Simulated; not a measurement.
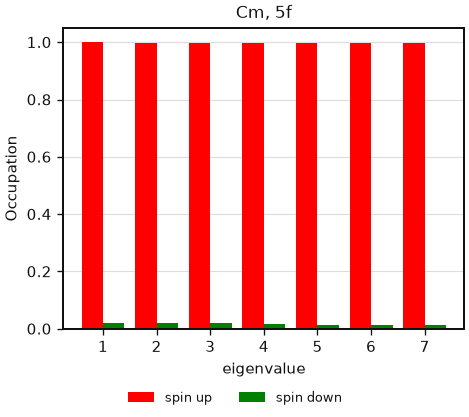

Eigenvalues of the local occupation matrix of the f shell (Löwdin-orthogonalised atomic projectors).

System: CmPd₃, space group Pm-3m (No. 221), 4 atoms in the cell, AuCu3 type.

Method: DFT PBE+U, scalar-relativistic, plane waves, PAW, Ueff = 4 eV on Cm f, spin-polarised, 8×8×8 k mesh, 420 eV cutoff.

> How many states of the shell are filled, counting eigenvalues over 0.6?

Counting eigenvalues over 0.6 as filled, Cm has 7 filled f states (f⁷), 7 up and 0 down; the eigenvalues sum to 7.1.

The run may have settled in a state above the lowest, so this need not be the ground state. Spin-orbit coupling is left out, which matters for Cm.

A run of the PBE+U single point behind this (4 atoms in its input) took 8.8 s on 2 threads (processor not recorded). The program was a development build.
